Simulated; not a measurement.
## Ta2N: geometry relaxation (part 1 of 2)

Ta2N (slab, 6 atoms in the cell), computed with DFT PBE+D3(BJ), scalar-relativistic, plane waves, PAW, PAW set soft_1, no spin polarisation.

The input holds or restrains some coordinates. Forces given for the steps count only the free coordinates. Figures and captions count atoms from 1; the log counts them from 0 in places.

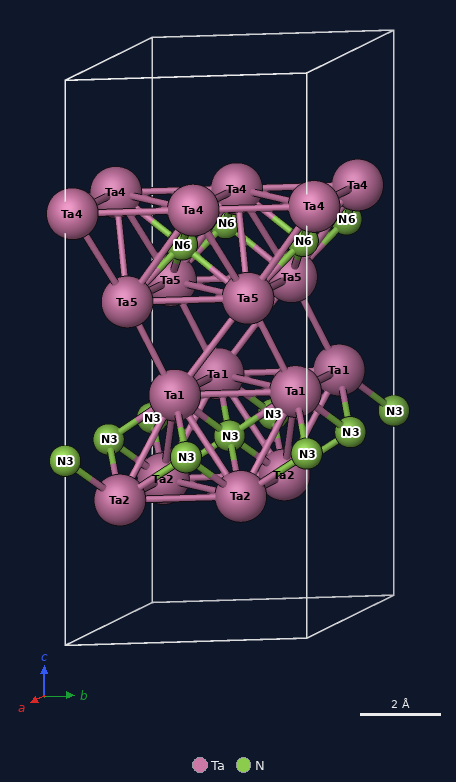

*The structure as given in the input (ball-and-stick view of the 2 × 2 repeat of the cell, with the vacuum cut short, seen slightly off an axis; atoms are numbered from 1 in the order of the input). An atom can appear more than once, as a periodic image.*

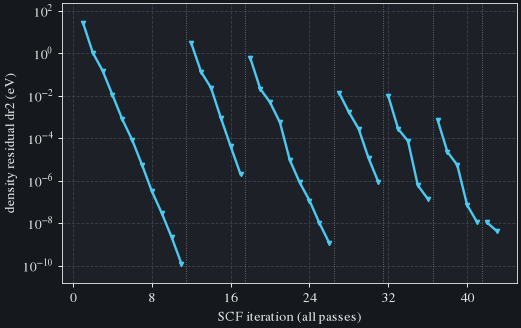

*Convergence of the self-consistent field: density residual dr2 against the SCF iteration. The dotted lines part the SCF passes of the relaxation: geometry steps, rejected trials and re-solves on a re-selected basis.*

The 7 passes take 2 to 11 iterations each, 43 in all.

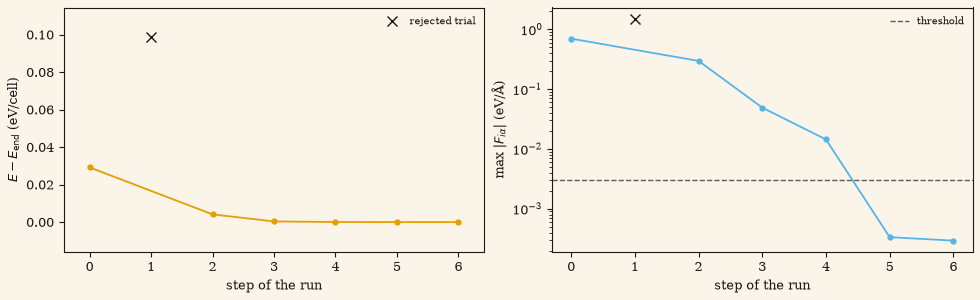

*Progress of the restrained relaxation, step by step (the first geometry is step 0 here and step 1 in the log).*

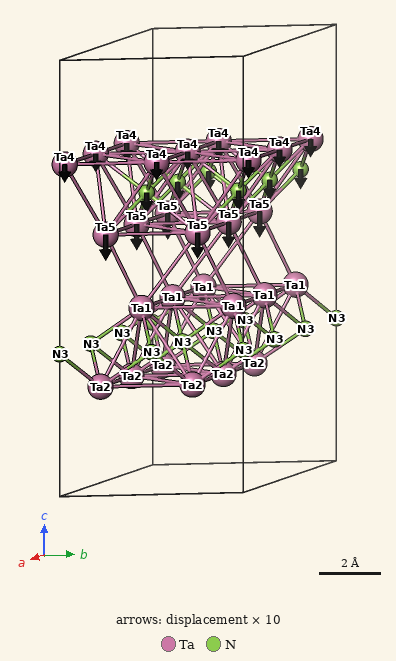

*The starting structure with the displacements as black arrows, magnified 10 times (ball-and-stick view of the 3 × 2 repeat of the cell, with the vacuum cut short, seen slightly off an axis).*

The energy falls by 29.2 meV per cell of the calculation in 6 geometry steps. Largest force component: 0.7 eV/Å at the start, 0.00029 eV/Å at the end. The line search rejected the trial step at point 1 (counted from 0) and went back. The largest move is that of Ta5, 0.088 Å. Largest moves by element: Ta 0.088 Å, N 0.067 Å. The cell stays as it was. Among the contacts that change: Ta1–Ta5 2.847 → 2.774 Å, Ta4–Ta5 3.037 → 3.058 Å, Ta5–N6 2.170 → 2.182 Å, Ta1–N3 2.170 → 2.164 Å. (Atoms are counted from 1 in the order of the input.)

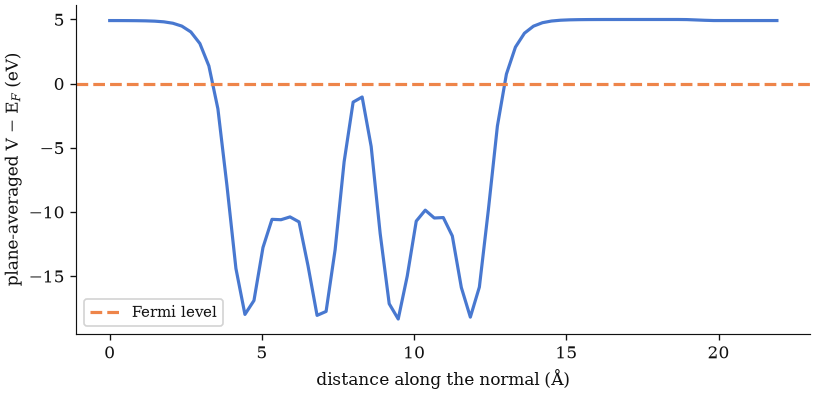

*Plane average of the electrostatic potential energy of an electron across the cell, from the Fermi level.*

The vacuum level lies 5.00 eV above the Fermi level on the upper side and 4.92 eV on the lower.

The input and output of the run follow.

The input:
```yaml
crystal:
  lattice:
    - [3.0708588097, 0.0, 0.0]
    - [-1.5354294049, 2.6594417407, 0.0]
    - [0.0, 0.0, 22.2140388663]
  atoms:
    - { symbol: Ta, position: [0.3333333333, 0.6666666667, 0.313563799] }
    - { symbol: Ta, position: [0.6666666667, 0.3333333333, 0.2025745983] }
    - { symbol: "N", position: [0.0, 0.0, 0.2572350322] }
    - { symbol: Ta, position: [0.8333333333, 1.0, 0.5373115827] }
    - { symbol: Ta, position: [0.5, 1.3333333333, 0.4263109909] }
    - { symbol: "N", position: [1.1666666667, 1.6666666667, 0.4826403087] }
basis:
  ecutwfc: 420
kpoints:
  mp_grid: { grid: [12, 12, 1] }
hamiltonian:
  xc: pbe
  pseudopotentials: { kind: paw, paw: { folder: soft_1 } }
  dispersion: d3bj
scf:
  occupations: { method: gaussian, width: 0.1 }
output:
  forces: true
  eigenvalues: true
relax:
  adjacent_minimum: "off"
  f_tol: 0.003
  max_steps: 20
  constraints: [{ site: 1 }, { sites: [0, 2, 3, 4, 5], fix: xy }]
efield:
  axis: 3
  dipole_correction: true
  ramp_width: 0.04
```

Launch command:
```bash
dft run input.yaml --threads 1 --pin off --max-ram 3072MiB --backend cpu --events-out ev --progress --plain --runs-dir out
```

What the program printed:
```
Engine: dft, aarch64-unknown-linux-gnu
Pseudopotentials: kind: paw
Pseudopotential: Ta, paw, valence charge 13, recommended cutoff 420 eV (normal), [file]
Pseudopotential: N, paw, valence charge 5, recommended cutoff 420 eV (normal), [file]
Functional definition: PBE
  parameter kappa = 0.804
  parameter beta = 0.06672455060314922
  exchange = pbe_x(kappa = kappa, mu = beta*pi^2/3)
  correlation = pbe_c(beta = beta)
Crystal: 6 atoms, lattice volume = 181.417 Å³
Basis set: ecut = 420 eV, 3543 PW (Γ), exchange–correlation on 48×48×300 points (8 copies of the dense FFT grid, shifted against one another)
Bands: 38, of which v1, the nominal top of the filled ones, is band 31 counted from 1 (30 counted from 0)
Symmetry: 1 space group operations
Space group: P1 (ITA 1), of the structure as read, at distance tolerance 5.7e-5 Å
k-points: 74 of 144 (time reversal used)
Non-local potential: Ta, projectors of the file, l = 0: 3, l = 1: 2, l = 2: 2, l = 3: 1
Non-local potential: N, projectors of the file, l = 0: 2, l = 1: 2, l = 2: 1
PAW form: soft (Blöchl's): semilocal exchange-correlation on the pseudo side does not see the compensation charge
PAW one-centre angular grid: Ta, 590 points (default); XC on 64 Gauss nodes
PAW one-centre angular grid: N, 110 points (default); XC on 64 Gauss nodes
Initial density: superposition of atomic densities (neutral atoms: chi_scale 0, normalization atom)
Initial wavefunctions: pseudopotential atomic-orbital guess
Functional: x = pbe(κ = 0.804, μ = 0.2195149727645171), c = pbe(β = 0.06672455060314922)
SCF iter   1: F=—  HF=-40508.925050 eV  |F-HF|=—  |Δ(HF+E_count)|=         —  Δρ=8.05e-2  dr2=2.85e1  ethr=3.10e-3  p=0.000 e·Å  D=7.66e-9 V/Å  ΔV_dip=-0.00 eV  dr2_dipole=1.26e-1  V_vac-E_F(+/−)=6.56/6.56 eV  ⟨swp⟩=8.2  Hψ=14369  notcnv=0
efield: sawtooth ramp at fractional position 0.8499 (placed from the atoms, in the widest stretch of the axis that holds none; the zero of the levels goes with the place), width 0.0400; the density the first Hamiltonian is built on has a dipole p = 0.000 e·Å; the dipole correction subtracts the counter field D = 7.66e-9 V/Å, which shifts the + side's vacuum level by -0.00 eV against the − side's; the planar-averaged density in the ramp window peaks in size at 7.1e-7 e/Å³
preconditioner: auto → LDOS  [metal: Δε(μ)=0.005 eV  Ē_g=8.751 eV  σ=0.100 eV  W_gap=0.03  n_scr=16 (ndim 8)  ℏωp=15.1 eV  f_vac=0.475  D(μ)=6.04/eV (n_scr^D=46)  β→1.0]
SCF iter   2: F=—  HF=-40504.684591 eV  |F-HF|=—  |Δ(HF+E_count)|=    4.24e0  Δρ=3.04e-2  dr2=1.09e0  ethr=3.10e-3  p=0.002 e·Å  D=1.60e-3 V/Å  ΔV_dip=-0.04 eV  dr2_dipole=1.34e-2  V_vac-E_F(+/−)=5.18/5.22 eV  ⟨swp⟩=4.1  Hψ=7209  notcnv=0  defer=105
SCF iter   3: F=—  HF=-40504.709427 eV  |F-HF|=—  |Δ(HF+E_count)|=   2.48e-2  Δρ=8.82e-3  dr2=1.52e-1  ethr=1.77e-3  p=-0.001 e·Å  D=-1.06e-3 V/Å  ΔV_dip=0.02 eV  dr2_dipole=2.08e-3  V_vac-E_F(+/−)=5.09/5.07 eV  ⟨swp⟩=3.1  Hψ=5479  notcnv=0  defer=109
SCF iter   4: F=—  HF=-40504.675251 eV  |F-HF|=—  |Δ(HF+E_count)|=   3.42e-2  Δρ=1.64e-3  dr2=1.10e-2  ethr=2.44e-4  p=-0.001 e·Å  D=-5.44e-4 V/Å  ΔV_dip=0.01 eV  dr2_dipole=5.20e-4  V_vac-E_F(+/−)=5.04/5.03 eV  ⟨swp⟩=2.8  Hψ=5725  notcnv=0  defer=126
SCF iter   5: F=—  HF=-40504.674800 eV  |F-HF|=—  |Δ(HF+E_count)|=   4.51e-4  Δρ=5.60e-4  dr2=7.81e-4  ethr=1.78e-5  p=-0.002 e·Å  D=-1.70e-3 V/Å  ΔV_dip=0.04 eV  dr2_dipole=5.06e-5  V_vac-E_F(+/−)=5.00/4.96 eV  ⟨swp⟩=2.4  Hψ=4746  notcnv=0  defer=126
SCF iter   6: F=—  HF=-40504.674875 eV  |F-HF|=—  |Δ(HF+E_count)|=   7.51e-5  Δρ=1.45e-4  dr2=8.39e-5  ethr=1.26e-6  p=-0.002 e·Å  D=-1.96e-3 V/Å  ΔV_dip=0.04 eV  dr2_dipole=5.60e-11  V_vac-E_F(+/−)=4.99/4.95 eV  ⟨swp⟩=2.9  Hψ=5109  notcnv=0  defer=126
SCF iter   7: F=—  HF=-40504.674980 eV  |F-HF|=—  |Δ(HF+E_count)|=   1.05e-4  Δρ=4.52e-5  dr2=5.62e-6  ethr=1.35e-7  p=-0.002 e·Å  D=-2.19e-3 V/Å  ΔV_dip=0.05 eV  dr2_dipole=6.95e-8  V_vac-E_F(+/−)=4.98/4.94 eV  ⟨swp⟩=2.8  Hψ=4675  notcnv=0  defer=126
SCF iter   8: F=—  HF=-40504.674982 eV  |F-HF|=—  |Δ(HF+E_count)|=   1.97e-6  Δρ=8.92e-6  dr2=3.20e-7  ethr=9.06e-9  p=-0.002 e·Å  D=-2.31e-3 V/Å  ΔV_dip=0.05 eV  dr2_dipole=5.03e-9  V_vac-E_F(+/−)=4.98/4.93 eV  ⟨swp⟩=3.0  Hψ=5431  notcnv=0  defer=126
iter 9 did not close the SCF: its close was put off until two iterations running show no level that it waits for move by more than its bar (scf_convergence_deferred on its scf_iter line)
SCF iter   9: F=-40504.674983 eV  HF=-40504.674983 eV  |F-HF|=1.42e-9  |Δ(HF+E_count)|=   1.31e-7  Δρ=3.25e-6  dr2=3.02e-8  ethr=3.63e-10  p=-0.002 e·Å  D=-2.35e-3 V/Å  ΔV_dip=0.05 eV  dr2_dipole=4.30e-9  V_vac-E_F(+/−)=4.98/4.93 eV  ⟨swp⟩=17.4  Hψ=15282  notcnv=0
iter 10 did not close the SCF: its close was put off until two iterations running show no level that it waits for move by more than its bar (scf_convergence_deferred on its scf_iter line)
SCF iter  10: F=-40504.674983 eV  HF=-40504.674983 eV  |F-HF|=6.18e-10  |Δ(HF+E_count)|=   1.77e-8  Δρ=8.67e-7  dr2=2.22e-9  ethr=4.86e-11  p=-0.002 e·Å  D=-2.37e-3 V/Å  ΔV_dip=0.05 eV  dr2_dipole=3.66e-11  V_vac-E_F(+/−)=4.98/4.93 eV  ⟨swp⟩=2.6  Hψ=9622  notcnv=0
SCF iter  11: F=-40504.674983 eV  HF=-40504.674983 eV  |F-HF|=8.73e-11  |Δ(HF+E_count)|=  5.24e-10  Δρ=2.23e-7  dr2=1.24e-10  ethr=3.58e-12  p=-0.002 e·Å  D=-2.37e-3 V/Å  ΔV_dip=0.05 eV  dr2_dipole=4.95e-12  V_vac-E_F(+/−)=4.98/4.93 eV  ⟨swp⟩=1.9  Hψ=7511  notcnv=0
SCF 1 converged in 11 iterations: F = -40504.674983 eV  dr2 = 1.24e-10
  greatest PAW one-centre occupation: 0.999 electrons in one spin orbital (limit 2), on the Ta atom at site 0 (counted from 0), in its partial waves of l = 0
relax step   1: F+E_penalty+E_count = -40504.67498254 eV  Δ(F+E_penalty+E_count) = +0.000e0 eV  max|allowed force component| = 7.024e-1 eV/Å  Δτ_max = 0.0000 Å  (11 SCF iters, dr2 threshold 2.25e-7 eV, accepted)
Initial density: handed on by an earlier stage of this run
Initial wavefunctions: those handed on with the density
SCF iter   1: F=—  HF=-40504.716221 eV  |F-HF|=—  |Δ(HF+E_count)|=         —  Δρ=1.34e-2  dr2=3.01e0  ethr=3.10e-3  p=-0.002 e·Å  D=-2.37e-3 V/Å  ΔV_dip=0.05 eV  dr2_dipole=7.25e-1  V_vac-E_F(+/−)=5.02/4.97 eV  ⟨swp⟩=6.1  Hψ=8468  notcnv=0  defer=66
efield: sawtooth ramp at fractional position 0.8499 (handed on by an earlier solve), width 0.0400; the density the first Hamiltonian is built on has a dipole p = -0.002 e·Å; the dipole correction subtracts the counter field D = -2.37e-3 V/Å, which shifts the + side's vacuum level by +0.05 eV against the − side's; the planar-averaged density in the ramp window peaks in size at 3.0e-6 e/Å³
preconditioner: auto → LDOS  [metal: Δε(μ)=0.007 eV  Ē_g=7.629 eV  σ=0.100 eV  W_gap=0.04  n_scr=16 (ndim 8)  ℏωp=15.1 eV  f_vac=0.491  D(μ)=4.72/eV (n_scr^D=14)  β→1.0]
SCF iter   2: F=—  HF=-40504.621849 eV  |F-HF|=—  |Δ(HF+E_count)|=   9.44e-2  Δρ=4.21e-3  dr2=1.34e-1  ethr=3.10e-3  p=-0.002 e·Å  D=-2.28e-3 V/Å  ΔV_dip=0.05 eV  dr2_dipole=3.74e-2  V_vac-E_F(+/−)=4.97/4.92 eV  ⟨swp⟩=2.0  Hψ=3760  notcnv=0  defer=96
SCF iter   3: F=—  HF=-40504.610108 eV  |F-HF|=—  |Δ(HF+E_count)|=   1.17e-2  Δρ=2.28e-3  dr2=2.42e-2  ethr=2.17e-4  p=-0.003 e·Å  D=-2.56e-3 V/Å  ΔV_dip=0.06 eV  dr2_dipole=1.02e-5  V_vac-E_F(+/−)=4.95/4.90 eV  ⟨swp⟩=3.1  Hψ=5891  notcnv=0  defer=117
SCF iter   4: F=—  HF=-40504.605525 eV  |F-HF|=—  |Δ(HF+E_count)|=   4.58e-3  Δρ=4.05e-4  dr2=9.20e-4  ethr=3.91e-5  p=-0.003 e·Å  D=-3.22e-3 V/Å  ΔV_dip=0.07 eV  dr2_dipole=1.34e-4  V_vac-E_F(+/−)=4.98/4.90 eV  ⟨swp⟩=2.2  Hψ=4348  notcnv=0  defer=116
SCF iter   5: F=—  HF=-40504.605448 eV  |F-HF|=—  |Δ(HF+E_count)|=   7.69e-5  Δρ=1.04e-4  dr2=4.16e-5  ethr=1.48e-6  p=-0.004 e·Å  D=-3.60e-3 V/Å  ΔV_dip=0.08 eV  dr2_dipole=9.28e-6  V_vac-E_F(+/−)=4.98/4.90 eV  ⟨swp⟩=3.1  Hψ=4812  notcnv=0  defer=116
SCF iter   6: F=-40504.605463 eV  HF=-40504.605463 eV  |F-HF|=7.25e-7  |Δ(HF+E_count)|=   1.46e-5  Δρ=2.92e-5  dr2=2.03e-6  ethr=4.97e-8  p=-0.004 e·Å  D=-3.93e-3 V/Å  ΔV_dip=0.09 eV  dr2_dipole=3.85e-7  V_vac-E_F(+/−)=4.98/4.90 eV  ⟨swp⟩=14.3  Hψ=14448  notcnv=0
SCF 2 converged in 6 iterations: F = -40504.605463 eV  dr2 = 2.03e-6
relax step   2: F+E_penalty+E_count = -40504.60546323 eV  Δ(F+E_penalty+E_count) = +6.952e-2 eV  max|allowed force component| = 1.521e0 eV/Å  Δτ_max = 0.1948 Å  (6 SCF iters, dr2 threshold 3.08e-5 eV, rejected (line search))
iter 1 solved again at ethr=9.03e-4 eV; its pass at ethr=3.10e-3 eV (dr2=5.60e-1 eV) is discarded
SCF iter   1: F=—  HF=-40504.735867 eV  |F-HF|=—  |Δ(HF+E_count)|=         —  Δρ=7.83e-3  dr2=5.83e-1  ethr=9.03e-4  p=-0.004 e·Å  D=-3.93e-3 V/Å  ΔV_dip=0.09 eV  dr2_dipole=4.72e-2  V_vac-E_F(+/−)=4.94/4.85 eV  ⟨swp⟩=1.6  Hψ=10004  notcnv=0  defer=115
efield: sawtooth ramp at fractional position 0.8499 (handed on by an earlier solve), width 0.0400; the density the first Hamiltonian is built on has a dipole p = -0.004 e·Å; the dipole correction subtracts the counter field D = -3.93e-3 V/Å, which shifts the + side's vacuum level by +0.09 eV against the − side's; the planar-averaged density in the ramp window peaks in size at 1.0e-6 e/Å³
preconditioner: auto → LDOS  [metal: Δε(μ)=0.003 eV  Ē_g=7.580 eV  σ=0.100 eV  W_gap=0.02  n_scr=16 (ndim 8)  ℏωp=15.1 eV  f_vac=0.482  D(μ)=3.89/eV (n_scr^D=12)  β→1.0]
SCF iter   2: F=—  HF=-40504.703718 eV  |F-HF|=—  |Δ(HF+E_count)|=   3.21e-2  Δρ=2.35e-3  dr2=2.16e-2  ethr=9.03e-4  p=-0.007 e·Å  D=-6.66e-3 V/Å  ΔV_dip=0.15 eV  dr2_dipole=5.47e-4  V_vac-E_F(+/−)=5.05/4.91 eV  ⟨swp⟩=2.6  Hψ=4026  notcnv=0  defer=115
SCF iter   3: F=—  HF=-40504.700565 eV  |F-HF|=—  |Δ(HF+E_count)|=   3.15e-3  Δρ=9.49e-4  dr2=4.90e-3  ethr=3.49e-5  p=-0.004 e·Å  D=-4.36e-3 V/Å  ΔV_dip=0.10 eV  dr2_dipole=8.67e-4  V_vac-E_F(+/−)=5.01/4.91 eV  ⟨swp⟩=3.6  Hψ=5887  notcnv=0  defer=114
SCF iter   4: F=—  HF=-40504.700028 eV  |F-HF|=—  |Δ(HF+E_count)|=   5.36e-4  Δρ=2.64e-4  dr2=5.60e-4  ethr=7.90e-6  p=-0.005 e·Å  D=-4.49e-3 V/Å  ΔV_dip=0.10 eV  dr2_dipole=6.10e-5  V_vac-E_F(+/−)=5.01/4.91 eV  ⟨swp⟩=2.3  Hψ=3641  notcnv=0  defer=115
SCF iter   5: F=—  HF=-40504.700009 eV  |F-HF|=—  |Δ(HF+E_count)|=   1.94e-5  Δρ=4.65e-5  dr2=9.54e-6  ethr=9.04e-7  p=-0.004 e·Å  D=-4.23e-3 V/Å  ΔV_dip=0.09 eV  dr2_dipole=7.06e-7  V_vac-E_F(+/−)=5.01/4.91 eV  ⟨swp⟩=2.1  Hψ=3649  notcnv=0  defer=115
SCF iter   6: F=—  HF=-40504.700044 eV  |F-HF|=—  |Δ(HF+E_count)|=   3.49e-5  Δρ=1.52e-5  dr2=8.35e-7  ethr=1.54e-8  p=-0.004 e·Å  D=-4.14e-3 V/Å  ΔV_dip=0.09 eV  dr2_dipole=5.36e-8  V_vac-E_F(+/−)=5.01/4.91 eV  ⟨swp⟩=3.0  Hψ=5557  notcnv=0  defer=115
SCF iter   7: F=—  HF=-40504.700044 eV  |F-HF|=—  |Δ(HF+E_count)|=   1.89e-7  Δρ=5.13e-6  dr2=1.17e-7  ethr=1.61e-10  p=-0.004 e·Å  D=-4.05e-3 V/Å  ΔV_dip=0.09 eV  dr2_dipole=5.94e-9  V_vac-E_F(+/−)=5.00/4.91 eV  ⟨swp⟩=16.4  Hψ=16566  notcnv=0
iter 8 did not close the SCF: its close was put off until two iterations running show no level that it waits for move by more than its bar (scf_convergence_deferred on its scf_iter line)
SCF iter   8: F=-40504.700044 eV  HF=-40504.700044 eV  |F-HF|=5.53e-9  |Δ(HF+E_count)|=   3.15e-8  Δρ=1.44e-6  dr2=1.04e-8  ethr=1.61e-10  p=-0.004 e·Å  D=-4.02e-3 V/Å  ΔV_dip=0.09 eV  dr2_dipole=2.31e-9  V_vac-E_F(+/−)=5.00/4.91 eV  ⟨swp⟩=5.2  Hψ=9585  notcnv=0
SCF iter   9: F=-40504.700044 eV  HF=-40504.700044 eV  |F-HF|=1.53e-10  |Δ(HF+E_count)|=   3.28e-9  Δρ=5.97e-7  dr2=1.19e-9  ethr=1.67e-11  p=-0.004 e·Å  D=-4.02e-3 V/Å  ΔV_dip=0.09 eV  dr2_dipole=2.58e-11  V_vac-E_F(+/−)=5.00/4.91 eV  ⟨swp⟩=2.3  Hψ=8890  notcnv=0
SCF 3 converged in 9 iterations: F = -40504.700044 eV  dr2 = 1.19e-9
relax step   3: F+E_penalty+E_count = -40504.70004407 eV  Δ(F+E_penalty+E_count) = -2.506e-2 eV  max|allowed force component| = 2.979e-1 eV/Å  Δτ_max = 0.0963 Å  (9 SCF iters, dr2 threshold 1.00e-7 eV, accepted)
```

Time and hardware: a run of the PBE+D3(BJ) relaxation behind this (6 atoms in its input) took 4.9 min of wall time on one thread of Arm Neoverse V2, with a peak memory of 0.65 GiB. The host was shared, and the program was a development build.
